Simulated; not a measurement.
Geometry relaxation, with input and output: Hf30Ca2O64 (part 1 of 3)

The run: geometry relaxation of Hf30Ca2O64 (defect cell, 96 atoms in the cell). Method and program: DFT, PBEsol, PAW, plane waves.

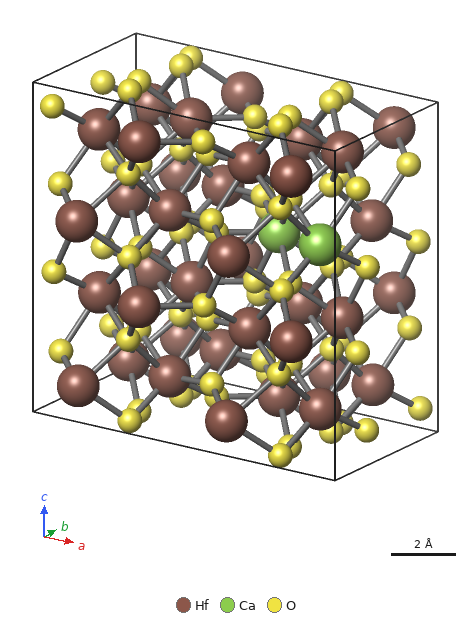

*The starting structure (ball-and-stick view of the cell of the calculation, seen slightly off an axis).*

## Input
```yaml
crystal:
  lattice:
    - [10.192033, 0.000000, -0.028122]
    - [0.000000, 10.353053, 0.000000]
    - [-1.730651, 0.000000, 10.398275]
  atoms:
    - { symbol: Hf, position: [0.142293, 0.022303, 0.104958] }
    - { symbol: Hf, position: [0.139021, 0.018016, 0.604385] }
    - { symbol: Hf, position: [0.138407, 0.523706, 0.108459] }
    - { symbol: Hf, position: [0.137686, 0.523284, 0.603569] }
    - { symbol: Hf, position: [0.634565, 0.017690, 0.101787] }
    - { symbol: Hf, position: [0.639334, 0.023613, 0.601289] }
    - { symbol: Hf, position: [0.636281, 0.522942, 0.104496] }
    - { symbol: Hf, position: [0.360257, 0.271120, 0.142614] }
    - { symbol: Hf, position: [0.361515, 0.270543, 0.646543] }
    - { symbol: Hf, position: [0.358033, 0.773049, 0.147286] }
    - { symbol: Hf, position: [0.365237, 0.774199, 0.646389] }
    - { symbol: Hf, position: [0.859285, 0.270393, 0.147525] }
    - { symbol: Hf, position: [0.862396, 0.771432, 0.147564] }
    - { symbol: Hf, position: [0.858680, 0.771685, 0.644931] }
    - { symbol: Hf, position: [0.362983, 0.479401, 0.398050] }
    - { symbol: Hf, position: [0.361196, 0.477082, 0.893236] }
    - { symbol: Hf, position: [0.358688, 0.977806, 0.396652] }
    - { symbol: Hf, position: [0.360197, 0.976889, 0.897801] }
    - { symbol: Hf, position: [0.860617, 0.478310, 0.394346] }
    - { symbol: Hf, position: [0.861468, 0.478999, 0.897200] }
    - { symbol: Hf, position: [0.862024, 0.979682, 0.395682] }
    - { symbol: Hf, position: [0.861316, 0.980945, 0.896776] }
    - { symbol: Hf, position: [0.141910, 0.229739, 0.357870] }
    - { symbol: Hf, position: [0.141718, 0.225279, 0.852960] }
    - { symbol: Hf, position: [0.140102, 0.730922, 0.352754] }
    - { symbol: Hf, position: [0.140690, 0.732785, 0.852933] }
    - { symbol: Hf, position: [0.639491, 0.229208, 0.352644] }
    - { symbol: Hf, position: [0.637726, 0.227226, 0.854898] }
    - { symbol: Hf, position: [0.640023, 0.732276, 0.354831] }
    - { symbol: Hf, position: [0.642723, 0.728037, 0.852419] }
    - { symbol: Ca, position: [0.637547, 0.520485, 0.602031], spin: 0.143 }
    - { symbol: Ca, position: [0.858215, 0.270600, 0.645948], spin: 0.143 }
    - { symbol: O, position: [0.035982, 0.165937, 0.166975] }
    - { symbol: O, position: [0.032507, 0.169725, 0.673264], spin: 0.143 }
    - { symbol: O, position: [0.031821, 0.669237, 0.169780] }
    - { symbol: O, position: [0.038138, 0.666140, 0.668966] }
    - { symbol: O, position: [0.535461, 0.168104, 0.170669] }
    - { symbol: O, position: [0.534152, 0.169408, 0.666625] }
    - { symbol: O, position: [0.535350, 0.667356, 0.169067] }
    - { symbol: O, position: [0.534713, 0.665256, 0.668418], spin: 0.143 }
    - { symbol: O, position: [0.465451, 0.419086, 0.080361] }
    - { symbol: O, position: [0.465453, 0.417571, 0.579098], spin: 0.143 }
    - { symbol: O, position: [0.465991, 0.918461, 0.078110] }
    - { symbol: O, position: [0.462208, 0.920011, 0.578279] }
    - { symbol: O, position: [0.962275, 0.419684, 0.082773] }
    - { symbol: O, position: [0.963260, 0.422446, 0.576972], spin: 0.143 }
    - { symbol: O, position: [0.968140, 0.920638, 0.076057] }
    - { symbol: O, position: [0.962123, 0.919768, 0.580788] }
    - { symbol: O, position: [0.466191, 0.336025, 0.329418] }
    - { symbol: O, position: [0.467136, 0.330453, 0.831300] }
    - { symbol: O, position: [0.464020, 0.830815, 0.331104] }
    - { symbol: O, position: [0.464809, 0.832425, 0.831694] }
    - { symbol: O, position: [0.961029, 0.333480, 0.330411] }
    - { symbol: O, position: [0.963202, 0.330989, 0.829107], spin: 0.143 }
    - { symbol: O, position: [0.963582, 0.831519, 0.332190] }
    - { symbol: O, position: [0.960682, 0.830217, 0.827848] }
    - { symbol: O, position: [0.040549, 0.084653, 0.420761] }
    - { symbol: O, position: [0.036094, 0.082234, 0.922145] }
    - { symbol: O, position: [0.033097, 0.583769, 0.420195] }
    - { symbol: O, position: [0.033317, 0.580961, 0.920079] }
    - { symbol: O, position: [0.537486, 0.084643, 0.422880] }
    - { symbol: O, position: [0.534986, 0.080992, 0.918442] }
    - { symbol: O, position: [0.535759, 0.580994, 0.422287], spin: 0.143 }
    - { symbol: O, position: [0.537179, 0.579290, 0.921119] }
    - { symbol: O, position: [0.221923, 0.378973, 0.239782] }
    - { symbol: O, position: [0.224666, 0.381828, 0.741063] }
    - { symbol: O, position: [0.225835, 0.880836, 0.240185] }
    - { symbol: O, position: [0.224709, 0.878288, 0.740513] }
    - { symbol: O, position: [0.722610, 0.380047, 0.240237] }
    - { symbol: O, position: [0.723055, 0.378692, 0.740486], spin: 0.143 }
    - { symbol: O, position: [0.724746, 0.876955, 0.240624] }
    - { symbol: O, position: [0.723764, 0.880074, 0.738871] }
    - { symbol: O, position: [0.275507, 0.132440, 0.011081] }
    - { symbol: O, position: [0.275583, 0.128286, 0.507658] }
    - { symbol: O, position: [0.277004, 0.627071, 0.014216] }
    - { symbol: O, position: [0.276307, 0.630946, 0.509568] }
    - { symbol: O, position: [0.775289, 0.129097, 0.010140] }
    - { symbol: O, position: [0.779375, 0.130013, 0.510402], spin: 0.143 }
    - { symbol: O, position: [0.772820, 0.629362, 0.008495] }
    - { symbol: O, position: [0.775649, 0.629475, 0.509636], spin: 0.143 }
    - { symbol: O, position: [0.274604, 0.119359, 0.259010] }
    - { symbol: O, position: [0.275173, 0.121158, 0.761383] }
    - { symbol: O, position: [0.277501, 0.619857, 0.259721] }
    - { symbol: O, position: [0.279684, 0.622175, 0.761995] }
    - { symbol: O, position: [0.773992, 0.119280, 0.257989] }
    - { symbol: O, position: [0.777631, 0.121286, 0.763329], spin: 0.143 }
    - { symbol: O, position: [0.777931, 0.618453, 0.260724] }
    - { symbol: O, position: [0.775883, 0.618218, 0.758042], spin: 0.143 }
    - { symbol: O, position: [0.226743, 0.375454, 0.489670] }
    - { symbol: O, position: [0.224168, 0.372254, 0.993773] }
    - { symbol: O, position: [0.221845, 0.871181, 0.490887] }
    - { symbol: O, position: [0.225167, 0.871458, 0.991154] }
    - { symbol: O, position: [0.725163, 0.369152, 0.487716], spin: 0.143 }
    - { symbol: O, position: [0.722819, 0.371126, 0.990014] }
    - { symbol: O, position: [0.722787, 0.871870, 0.489876] }
    - { symbol: O, position: [0.724535, 0.868584, 0.988878] }
  symmetry: { detect: false }
kpoints:
  mp_grid: { grid: [1, 1, 1], shift: [0.25, 0.25, 0.25] }
hamiltonian:
  xc: pbesol
magnetization:
  spin_polarized: true
scf:
  occupations: { method: fermi_dirac, width: 0.01 }
relax:
  f_tol: 0.03
  max_steps: 80
  escape_saddle: false
  adjacent_minimum: "off"
output:
  forces: true
  eigenvalues: true
  populations: true
  write_density: true
  write_potential: true
  elf: true
  volumetric_format: npy
```

Run on 1 × NVIDIA H100 80GB HBM3, 11 threads of AMD EPYC, 170 GiB of memory available, shared host.

Run as:
```bash
dft run in.yaml --threads 11 --pin off --max-ram 161500MiB --runs-dir r --events-out ev --progress --plain --backend cuda --devices 0, --max-vram 75GiB
```

## Output
```
Pseudopotentials: kind: paw
Functional definition: PBEsol
  exchange = pbesol_x
  correlation = pbesol_c
Crystal: 96 atoms, lattice volume = 1096.708 Å³
Basis set: ecut = 420 eV, 21483 PW (Γ), exchange–correlation on 144×144×144 points (8 copies of the dense FFT grid, shifted against one another)
Bands: 712, of which v1, the nominal top of the filled ones, is band 592 counted from 1 (591 counted from 0)
Symmetry: 1 space group operations
k-points: 1
Non-local potential: Hf, projectors of the file, l = 0: 3, l = 1: 2, l = 2: 2, l = 3: 3
Non-local potential: Ca, projectors of the file, l = 0: 3, l = 1: 2, l = 2: 2
Non-local potential: O, projectors of the file, l = 0: 2, l = 1: 2, l = 2: 1
PAW form: soft (Blöchl's): semilocal exchange-correlation on the pseudo side does not see the compensation charge
PAW frozen core: Hf, regenerated for the run's functional, and the local potential with it (the file was generated under x = pbe(κ = 0.804, μ = 0.2195149727645171), c = pbe(β = 0.06672455060314922))
PAW frozen core: Ca, regenerated for the run's functional, and the local potential with it (the file was generated under x = pbe(κ = 0.804, μ = 0.2195149727645171), c = pbe(β = 0.06672455060314922))
PAW frozen core: O, regenerated for the run's functional, and the local potential with it (the file was generated under x = pbe(κ = 0.804, μ = 0.2195149727645171), c = pbe(β = 0.06672455060314922))
PAW one-centre angular grid: Hf, 590 points (default); XC on 64 Gauss nodes
PAW one-centre angular grid: Ca, 110 points (default); XC on 64 Gauss nodes
PAW one-centre angular grid: O, 110 points (default); XC on 64 Gauss nodes
Initial density: superposition of atomic densities (chi_scale 0.1, normalization cell, long waves kept (reshape's long-wave potential 0.42 eV rms))
Starting moments: Σ|m| = 2.002 μB on 14 of 96 sites
Initial wavefunctions: pseudopotential atomic-orbital guess
Functional: x = pbesol(κ = 0.804, μ = 0.12345679012345678), c = pbesol(β = 0.046)
SCF iter   1: F=—  HF=-507611.823106 eV  |F-HF|=—  |Δ(HF+E_count)|=         —  Δρ=5.01e-2 (↑4.81e-2 ↓5.01e-2)  dr2=9.88e1  dr2_m=2.57e-1  M=1.988 μB ∫|m|=2.175 μB  β_m=0.30  ethr=3.10e-3  ⟨swp⟩=5.0  Hψ=4434  notcnv=0  defer=173
preconditioner: auto → Resta (q_TF=auto, 2.763 Å⁻¹)  ε∞=5.0  [insulator: Δε(μ)=0.103 eV  Ē_g=18.687 eV  σ=0.010 eV  W_gap=0.99  n_scr=410 (ndim 8)  ℏωp=37.5 eV  f_vac=0.005  D(μ)=1.26/eV (n_scr^D=0)  ε∞_Penn≈5.0]
spin=Collinear: Resta preconditioning applied to the charge; magnetization (m = ρ↑ − ρ↓) channel mixes plain (no charge-response kernel on spin).
SCF iter   2: F=—  HF=-507594.079988 eV  |F-HF|=—  |Δ(HF+E_count)|=    1.77e1  Δρ=3.03e-2 (↑2.87e-2 ↓3.03e-2)  dr2=3.88e1  dr2_m=1.54e-1  M=1.890 μB ∫|m|=2.092 μB  β_m=0.30  ethr=3.10e-3  ⟨swp⟩=3.0  Hψ=2777  notcnv=0  defer=227
SCF iter   3: F=—  HF=-507588.594432 eV  |F-HF|=—  |Δ(HF+E_count)|=    5.49e0  Δρ=2.78e-2 (↑2.05e-2 ↓2.78e-2)  dr2=3.49e1  dr2_m=4.64e-1  M=1.976 μB ∫|m|=2.194 μB  β_m=0.30  ethr=3.10e-3  ⟨swp⟩=2.0  Hψ=2019  notcnv=0  defer=227
SCF iter   4: F=—  HF=-507584.295840 eV  |F-HF|=—  |Δ(HF+E_count)|=    4.30e0  Δρ=1.62e-2 (↑1.11e-2 ↓1.62e-2)  dr2=9.58e0  dr2_m=3.20e-1  M=2.805 μB ∫|m|=2.908 μB  β_m=0.30  ethr=2.95e-3  ⟨swp⟩=2.0  Hψ=1255  notcnv=0  defer=227
SCF iter   5: F=—  HF=-507583.627736 eV  |F-HF|=—  |Δ(HF+E_count)|=   6.68e-1  Δρ=1.54e-2 (↑8.19e-3 ↓1.54e-2)  dr2=8.19e0  dr2_m=2.69e-1  M=2.545 μB ∫|m|=2.742 μB  β_m=0.30  ethr=8.09e-4  ⟨swp⟩=3.0  Hψ=2150  notcnv=0  defer=220
SCF iter   6: F=—  HF=-507583.199499 eV  |F-HF|=—  |Δ(HF+E_count)|=   4.28e-1  Δρ=1.01e-2 (↑6.40e-3 ↓1.01e-2)  dr2=2.83e0  dr2_m=1.98e-1  M=3.696 μB ∫|m|=3.812 μB  β_m=0.30  ethr=6.92e-4  ⟨swp⟩=2.0  Hψ=1245  notcnv=0  defer=220
SCF iter   7: F=—  HF=-507583.152009 eV  |F-HF|=—  |Δ(HF+E_count)|=   4.75e-2  Δρ=8.14e-3 (↑5.42e-3 ↓8.14e-3)  dr2=1.65e0  dr2_m=1.73e-1  M=3.973 μB ∫|m|=4.117 μB  β_m=0.30  ethr=2.39e-4  ⟨swp⟩=2.0  Hψ=1225  notcnv=0  defer=220
SCF iter   8: F=—  HF=-507583.355262 eV  |F-HF|=—  |Δ(HF+E_count)|=   2.03e-1  Δρ=1.49e-2 (↑3.13e-3 ↓1.49e-2)  dr2=4.76e0  dr2_m=4.81e-1  M=3.680 μB ∫|m|=3.926 μB  β_m=0.30  ethr=1.40e-4  ⟨swp⟩=3.0  Hψ=2049  notcnv=0  defer=220
SCF iter   9: F=—  HF=-507583.289067 eV  |F-HF|=—  |Δ(HF+E_count)|=   6.62e-2  Δρ=9.93e-3 (↑2.63e-3 ↓9.93e-3)  dr2=1.91e0  dr2_m=2.43e-1  M=4.000 μB ∫|m|=4.232 μB  β_m=0.30  ethr=1.40e-4  ⟨swp⟩=2.0  Hψ=1665  notcnv=0  defer=220
SCF iter  10: F=—  HF=-507583.280056 eV  |F-HF|=—  |Δ(HF+E_count)|=   9.01e-3  Δρ=7.60e-3 (↑2.05e-3 ↓7.60e-3)  dr2=9.59e-1  dr2_m=1.50e-1  M=4.000 μB ∫|m|=4.264 μB  β_m=0.30  ethr=1.40e-4  ⟨swp⟩=2.0  Hψ=2094  notcnv=0  defer=220
SCF iter  11: F=—  HF=-507583.289775 eV  |F-HF|=—  |Δ(HF+E_count)|=   9.72e-3  Δρ=6.40e-3 (↑1.69e-3 ↓6.40e-3)  dr2=8.97e-1  dr2_m=9.18e-2  M=4.000 μB ∫|m|=4.294 μB  β_m=0.30  ethr=8.10e-5  ⟨swp⟩=2.0  Hψ=1207  notcnv=0  defer=220
SCF iter  12: F=—  HF=-507583.256811 eV  |F-HF|=—  |Δ(HF+E_count)|=   3.30e-2  Δρ=2.52e-3 (↑1.39e-3 ↓2.52e-3)  dr2=1.61e-1  dr2_m=1.74e-2  M=4.000 μB ∫|m|=4.314 μB  β_m=0.30  ethr=7.58e-5  ⟨swp⟩=2.0  Hψ=1221  notcnv=0  defer=220
Mixer restart at iter 12: flushing history
spin-set hold released at iteration 12 (site moments contracting): the magnetisation degrees of freedom join the quasi-Newton model from the next iteration; the mixer history was flushed
SCF iter  13: F=—  HF=-507583.284912 eV  |F-HF|=—  |Δ(HF+E_count)|=   2.81e-2  Δρ=7.05e-3 (↑9.56e-4 ↓7.05e-3)  dr2=7.74e-1  dr2_m=1.35e-1  M=4.000 μB ∫|m|=4.351 μB  β_m=0.12  ethr=1.36e-5  ⟨swp⟩=3.0  Hψ=2106  notcnv=0  defer=220  recentre
SCF iter  14: F=—  HF=-507583.265643 eV  |F-HF|=—  |Δ(HF+E_count)|=   1.93e-2  Δρ=1.66e-3 (↑1.17e-3 ↓1.66e-3)  dr2=5.78e-2  dr2_m=1.17e-2  M=4.000 μB ∫|m|=4.327 μB  β_m=0.09  ethr=1.36e-5  ⟨swp⟩=2.5  Hψ=2163  notcnv=0  defer=220
SCF iter  15: F=—  HF=-507583.258652 eV  |F-HF|=—  |Δ(HF+E_count)|=   6.99e-3  Δρ=1.42e-3 (↑9.24e-4 ↓1.42e-3)  dr2=1.24e-2  dr2_m=1.15e-2  M=4.000 μB ∫|m|=4.344 μB  β_m=0.04  ethr=4.88e-6  ⟨swp⟩=1.5  Hψ=1423  notcnv=0  defer=220
SCF iter  16: F=—  HF=-507583.256109 eV  |F-HF|=—  |Δ(HF+E_count)|=   2.54e-3  Δρ=1.13e-3 (↑7.45e-4 ↓1.13e-3)  dr2=4.58e-3  dr2_m=7.75e-3  M=4.000 μB ∫|m|=4.359 μB  β_m=0.16  ethr=1.04e-6  ⟨swp⟩=2.0  Hψ=1789  notcnv=0  defer=220
SCF iter  17: F=—  HF=-507583.262280 eV  |F-HF|=—  |Δ(HF+E_count)|=   6.17e-3  Δρ=4.55e-4 (↑2.87e-4 ↓4.55e-4)  dr2=2.73e-3  dr2_m=6.55e-4  M=4.000 μB ∫|m|=4.408 μB  β_m=0.18  ethr=3.86e-7  ⟨swp⟩=2.5  Hψ=2794  notcnv=0  defer=220
SCF iter  18: F=—  HF=-507583.262418 eV  |F-HF|=—  |Δ(HF+E_count)|=   1.39e-4  Δρ=5.74e-4 (↑2.03e-4 ↓5.74e-4)  dr2=3.73e-3  dr2_m=9.89e-4  M=4.000 μB ∫|m|=4.415 μB  β_m=0.29  ethr=2.31e-7  ⟨swp⟩=2.0  Hψ=1832  notcnv=0  defer=220
SCF iter  19: F=—  HF=-507583.262352 eV  |F-HF|=—  |Δ(HF+E_count)|=   6.66e-5  Δρ=4.41e-4 (↑1.20e-4 ↓4.41e-4)  dr2=2.47e-3  dr2_m=5.58e-4  M=4.000 μB ∫|m|=4.417 μB  β_m=0.40  ethr=2.31e-7  ⟨swp⟩=2.0  Hψ=2072  notcnv=0  defer=220
SCF iter  20: F=—  HF=-507583.262317 eV  |F-HF|=—  |Δ(HF+E_count)|=   3.52e-5  Δρ=1.16e-4 (↑4.07e-5 ↓1.16e-4)  dr2=2.50e-4  dr2_m=3.33e-5  M=4.000 μB ∫|m|=4.418 μB  β_m=0.36  ethr=2.09e-7  ⟨swp⟩=2.0  Hψ=2082  notcnv=0  defer=220
relax step   1: F+E_penalty+E_count = -507583.26232911 eV  Δ(F+E_penalty+E_count) = +0.000e0 eV  max|allowed force component| = 3.054e0 eV/Å  Δτ_max = 0.0000 Å  (24 SCF iters, dr2 threshold 2.25e-5 eV, accepted)
Initial density: handed on by an earlier stage of this run
Starting moments: Σ|m| = 2.002 μB on 14 of 96 sites; this step starts from the density that it was given
Initial wavefunctions: those handed on with the density
preconditioner: auto → Resta (q_TF=auto, 2.763 Å⁻¹)  ε∞=5.3  [insulator: Δε(μ)=0.030 eV  Ē_g=18.042 eV  σ=0.010 eV  W_gap=0.64  n_scr=410 (ndim 8)  ℏωp=37.6 eV  f_vac=0.073  D(μ)=31.36/eV (n_scr^D=222)  ε∞_Penn≈5.3]
spin=Collinear: Resta preconditioning applied to the charge; magnetization (m = ρ↑ − ρ↓) channel mixes plain (no charge-response kernel on spin).
relax step   2: F+E_penalty+E_count = -507586.18571559 eV  Δ(F+E_penalty+E_count) = -2.923e0 eV  max|allowed force component| = 7.715e-1 eV/Å  Δτ_max = 0.1974 Å  (13 SCF iters, dr2 threshold 1.00e-4 eV, accepted)
preconditioner: auto → Resta (q_TF=auto, 2.763 Å⁻¹)  ε∞=5.3  [insulator: Δε(μ)=0.025 eV  Ē_g=18.049 eV  σ=0.010 eV  W_gap=0.55  n_scr=410 (ndim 8)  ℏωp=37.6 eV  f_vac=0.073  D(μ)=40.78/eV (n_scr^D=318)  ε∞_Penn≈5.3]
spin=Collinear: Resta preconditioning applied to the charge; magnetization (m = ρ↑ − ρ↓) channel mixes plain (no charge-response kernel on spin).
relax step   3: F+E_penalty+E_count = -507586.70664423 eV  Δ(F+E_penalty+E_count) = -5.209e-1 eV  max|allowed force component| = 6.315e-1 eV/Å  Δτ_max = 0.2000 Å  (34 SCF iters, dr2 threshold 3.72e-5 eV, accepted)
preconditioner: auto → Resta (q_TF=auto, 2.763 Å⁻¹)  ε∞=5.3  [insulator: Δε(μ)=0.115 eV  Ē_g=18.040 eV  σ=0.010 eV  W_gap=0.99  n_scr=410 (ndim 8)  ℏωp=37.6 eV  f_vac=0.073  D(μ)=0.70/eV (n_scr^D=0)  ε∞_Penn≈5.3]
spin=Collinear: Resta preconditioning applied to the charge; magnetization (m = ρ↑ − ρ↓) channel mixes plain (no charge-response kernel on spin).
relax step   4: F+E_penalty+E_count = -507586.78058885 eV  Δ(F+E_penalty+E_count) = -7.394e-2 eV  max|allowed force component| = 2.867e-1 eV/Å  Δτ_max = 0.1225 Å  (20 SCF iters, dr2 threshold 2.55e-5 eV, accepted)
preconditioner: auto → Resta (q_TF=auto, 2.763 Å⁻¹)  ε∞=5.3  [insulator: Δε(μ)=0.090 eV  Ē_g=18.039 eV  σ=0.010 eV  W_gap=0.98  n_scr=410 (ndim 8)  ℏωp=37.6 eV  f_vac=0.073  D(μ)=3.14/eV (n_scr^D=6)  ε∞_Penn≈5.3]
spin=Collinear: Resta preconditioning applied to the charge; magnetization (m = ρ↑ − ρ↓) channel mixes plain (no charge-response kernel on spin).
relax step   5: F+E_penalty+E_count = -507586.80494859 eV  Δ(F+E_penalty+E_count) = -2.436e-2 eV  max|allowed force component| = 1.900e-1 eV/Å  Δτ_max = 0.0727 Å  (21 SCF iters, dr2 threshold 1.69e-5 eV, accepted)
preconditioner: auto → Resta (q_TF=auto, 2.763 Å⁻¹)  ε∞=5.3  [insulator: Δε(μ)=0.088 eV  Ē_g=18.032 eV  σ=0.010 eV  W_gap=0.98  n_scr=410 (ndim 8)  ℏωp=37.6 eV  f_vac=0.073  D(μ)=2.94/eV (n_scr^D=6)  ε∞_Penn≈5.3]
spin=Collinear: Resta preconditioning applied to the charge; magnetization (m = ρ↑ − ρ↓) channel mixes plain (no charge-response kernel on spin).
```
